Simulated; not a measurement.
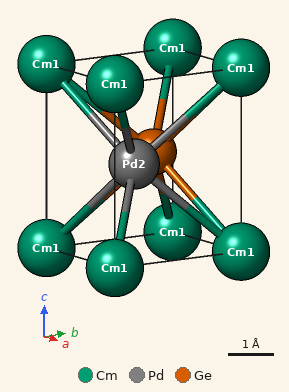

Crystalline CmGePd (built on the BaPtSb type) (coarse preliminary run), before the relaxation. The picture is a ball-and-stick view of the cell of the calculation, seen slightly off an axis.

Case: volume 24.112 Å^3/atom.

Theory: DFT PBEsol, scalar-relativistic, plane waves, PAW.

The input:
```yaml
crystal:
  lattice:
    - [4.4667015779, 0.0, 0.0]
    - [-2.233350789, 3.8682770376, 0.0]
    - [0.0, 0.0, 4.1864299999]
  atoms:
    - { symbol: Cm, position: [0.0, 0.0, 0.0], spin: 7.48 }
    - { symbol: Pd, position: [0.6666666667, 0.3333333333, 0.5] }
    - { symbol: Ge, position: [0.3333333333, 0.6666666667, 0.5] }
basis:
  ecutwfc: 420
  ecutrho_ratio: 4
kpoints:
  mp_grid: { grid: [6, 6, 4] }
hamiltonian:
  xc: pbesol
scf:
  occupations: { method: gaussian, width: 0.05 }
output:
  forces: true
  stress: true
  eigenvalues: true
  populations: true
magnetization:
  spin_polarized: true
relax:
  f_tol: 0.04
  max_steps: 40
  cell: { stress_tol: 0.4, fix: [volume] }
```

Run as
```bash
dft run input.yaml --threads 4 --pin off --max-ram 4096MiB --backend cpu --events-out ev --progress --plain --runs-dir out
```

### Predict the outcome.

The atoms keep their places relative to the cell (all moves are under 0.005 Å). The drawn cell changes at constant volume: a = b 4.467 → 4.500 Å (+0.8 %), c 4.186 → 4.124 Å (−1.5 %). Some distances before and after: Pd2–Ge3 2.579 → 2.598 Å, Cm1–Ge3 3.321 → 3.317 Å, Cm1–Pd2 3.321 → 3.317 Å. The space group stays P-6m2 (No. 187). After 1 accepted move (2 points after the start) the energy has fallen by 5.5 meV per cell of the calculation. All forces vanish by symmetry, so only the cell relaxes. The pressure goes from −11.53 to −11.93 GPa. The SCF was repeated once at an unchanged geometry on a basis and grid sized afresh for the cell, which shifted the energy by less than 0.05 meV per cell of the calculation at most. The run may lie on a higher electronic state than the lowest, so the end point isn't shown to be the ground-state structure. Cost: 7.7 s on 4 threads of Intel(R) Xeon(R) 6975P-C (Granite Rapids), with other jobs on the host, peak memory 0.48 GiB.

History of the run:

| step | E − E(0), meV/atom | pressure, GPa | note |
| --- | --- | --- | --- |
| 0 | 0.00 | -11.53 |  |
| 1 | -1.83 | -11.93 |  |
| 2 | -1.83 | -11.93 | same geometry, new basis |

The structure at the end:

```
CELL_PARAMETERS angstrom
4.50023 0.00000 0.00000
-2.25012 3.89732 0.00000
0.00000 0.00000 4.12428
ATOMIC_POSITIONS crystal
Cm 0.00000 0.00000 0.00000
Pd 0.66667 0.33333 0.50000
Ge 0.33333 0.66667 0.50000
```

After the run, drawn alike:

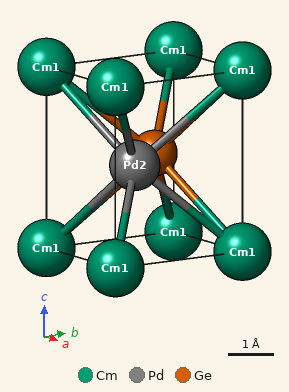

Limits of the set-up: the k-point mesh is coarse for a cell with partly filled bands.
